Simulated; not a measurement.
**Ligand exchange: CHF2I + GaH2(OH) → CH2F2O + GaH2I**

Species: CHF2I (difluoroiodomethane) `FC(F)I`, singlet; GaH2(OH), singlet; CH2F2O `OC(F)F`, singlet; GaH2I `[GaH2][I]`, singlet. The partners trade I for OH: C–I and Ga–OH bonds give way to C–OH and Ga–I.

Shapes, held fixed at every level: PBE0-D4/def2-TZVP. Flexible molecules stand in one conformer, not always the lowest. Programs: an electronic-structure code. The zero-point and thermal change to 298 K, harmonic and unscaled (PBE0-D4/def2-TZVP), is +5.2 kJ/mol.

```csv
level,kind,ΔH(298 K) (kJ/mol),less CCSD(T)/def2-TZVPP,core time (sum over the molecules)
PBE-D4/def2-TZVPP,GGA,-102.9,+9.6,13 s
r2SCAN-D4/def2-TZVPP,meta-GGA,-110.7,+1.8,20 s
PBE0-D4/def2-TZVPP,global hybrid,-121.3,-8.8,13 s
r2SCAN0-D4/def2-TZVPP,global hybrid,-125.9,-13.4,18 s
wB97M-V/def2-TZVPP,range-separated hybrid,-116.2,-3.7,42 s
MP2/def2-SVP,perturbation theory,-141.8,-29.3,–
CCSD(T)/def2-TZVPP,coupled cluster or CI,-112.5,0.0,2.8 min
```

The highest level, CCSD(T)/def2-TZVPP, gives ΔH(298 K) = -112.5 kJ/mol; the levels span -141.8 to -102.9. The column of differences is taken from that level and isn't an error. No measured value is set beside it here. For atoms past krypton def2 sets carry core potentials with scalar relativity. Relativity is left out for Ga unless named. Correlated rows may include outer-core shells of Ga, I, which these sets cover unevenly. Core time is wall time times threads, on shared x86 and Arm servers, and rough.

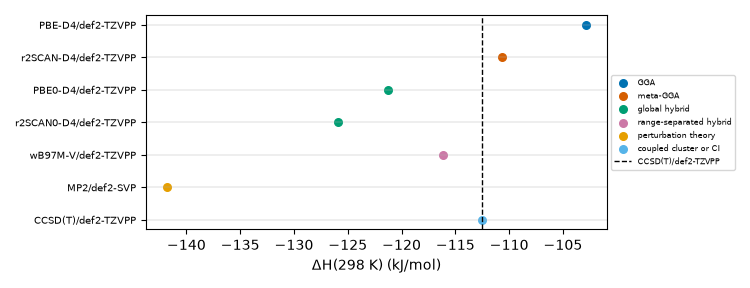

The values of the table, level by level.

Run times: 32 timed runs behind this (inputs of 4 to 6 atoms) took 1.1 to 75 s of wall time each (median 2.5 s), on 2 threads (processor not recorded). For example: PBE-D4/def2-TZVPP single point (4 runs), 1.4 to 2.4 s each; CCSD(T)/def2-SVP single point (4 runs), 1.4 to 2.9 s each; wB97M-V/def2-TZVPP single point (4 runs), 4.3 to 6.5 s each; PBE0-D4/def2-TZVP vibrational analysis (4 runs), 29 to 75 s each. Each time covers all that its run computed. The program was a development build.
